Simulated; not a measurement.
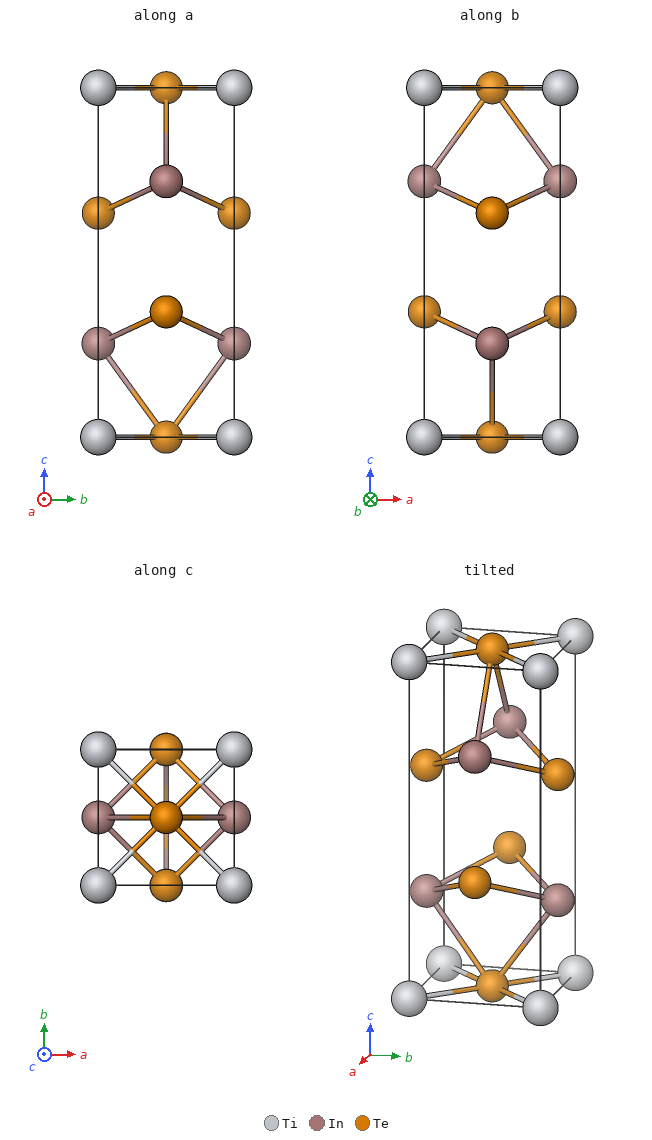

The image is a ball-and-stick drawing of a crystal, viewed along the a axis, along the b axis, along the c axis and slightly off an axis. The edges of the conventional unit cell are marked.

Lattice parameters: a = 4.0366 Å, b = 4.0366 Å, c = 10.3801 Å, α = 90.000°, β = 90.000°, γ = 90.000°.

**Set out the cell and atoms as a CIF in P1 with every atom of the cell, with free fractional coordinates to two decimals.**

```cif
data_structure
_symmetry_space_group_name_H-M 'P 1'
_symmetry_Int_Tables_number 1
_cell_length_a 4.0366
_cell_length_b 4.0366
_cell_length_c 10.3801
_cell_angle_alpha 90.000
_cell_angle_beta 90.000
_cell_angle_gamma 90.000
_cell_volume 169.13
loop_
_atom_site_label
_atom_site_type_symbol
_atom_site_fract_x
_atom_site_fract_y
_atom_site_fract_z
_atom_site_occupancy
Ti1 Ti 0.00 0.00 0.00 1
In1 In 0.00 0.50 0.73 1
In2 In 0.50 0.00 0.27 1
Te1 Te 0.50 0.50 0.00 1
Te2 Te 0.00 0.50 0.36 1
Te3 Te 0.50 0.00 0.64 1
```

The structure comes from a structure type filled with these elements by a generator (whether the compound takes this form wasn't checked). Earlier steps of the study, as a rule a relaxation of our own, may have changed the cell and positions, so they can lie some per cent off the listed ones. It was the input of a calculation with the program.

Time and hardware: the PBE single point behind this (6 atoms in its input) took 56 s (wall time) on one thread of Intel Xeon at 2.5 GHz (Skylake/Cascade Lake), with a peak memory of 0.51 GiB. The command was `dft run input.yaml --threads 1 --pin off --max-ram 2560MiB --backend cpu --events-out ev --progress --plain --runs-dir out`. The host was shared, so the time is rough. The program was a development build.
